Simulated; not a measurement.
# Bands of BiCl₃ monolayer along high-symmetry lines in an electric field

BiCl₃ monolayer; a = 6.980 Å in the plane. A PBE calculation by the program (a plane-wave cutoff of 420 eV and 12 × 12 × 1 k-points). The field stands at right angles to the layer. Each panel has its zero at its own valence-band top.

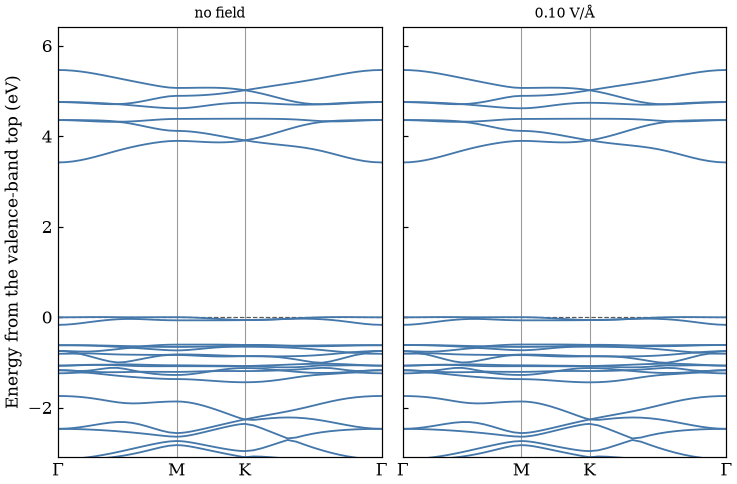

```
   field  gap on the path (eV)  smallest vertical gap (eV)                                     valence top  conduction bottom
no field                  3.42                        3.42  between Γ and M (about 38 % of the way from Γ)                  Γ
0.10 V/Å                  3.42                        3.42  between Γ and M (about 38 % of the way from Γ)                  Γ
```

The gap on this path changes by less than 0.01 eV. Gaps from PBE tend to fall short of measured ones, often by a third or more. Spin–orbit coupling is left out.

What the underlying runs cost (PBE-D3(BJ), BiCl3, 8 atoms, k-mesh 12×12×1, cutoff 420 eV), all on 2 threads of Intel Xeon 6975P-C (Granite Rapids), shared host:

| run | wall time |
| --- | --- |
| SCF, bands and DOS | 36 s |
| SCF and bands | 37 s |
